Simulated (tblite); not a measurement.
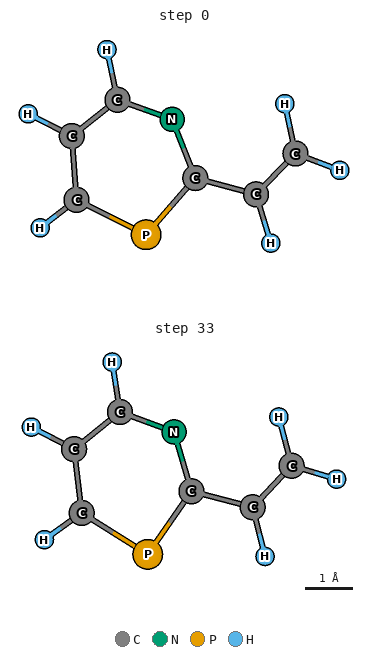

The structure of C$_{6}$H$_{6}$NP before (top) and after (bottom) a relaxation, at one scale.

The picture is a ball-and-stick view, seen at a tilt.

Computed with tblite 0.8.0, GFN2-xTB geometry optimisation, gas phase. 

Q: Summarise the run.

A: After 33 geometry steps the energy has fallen by 0.515 eV. The largest move after the best rigid fit is that of the P atom, 0.15 Å. By element the largest moves are P 0.15 Å, H 0.14 Å, C 0.12 Å, N 0.05 Å. Among the contacts that change: C–N 1.346 → 1.320 Å, C–P 1.748 → 1.769 Å, C–P 1.755 → 1.737 Å, C–C 1.440 → 1.457 Å. Among the angles between lasting bonds that change: N–C–P 114.4° → 126.5°, C–P–C 110.2° → 98.6°, C–C–P 115.7° → 124.3°. Cost: 0.19 s on 1 thread of Arm Neoverse V1 (shared host).
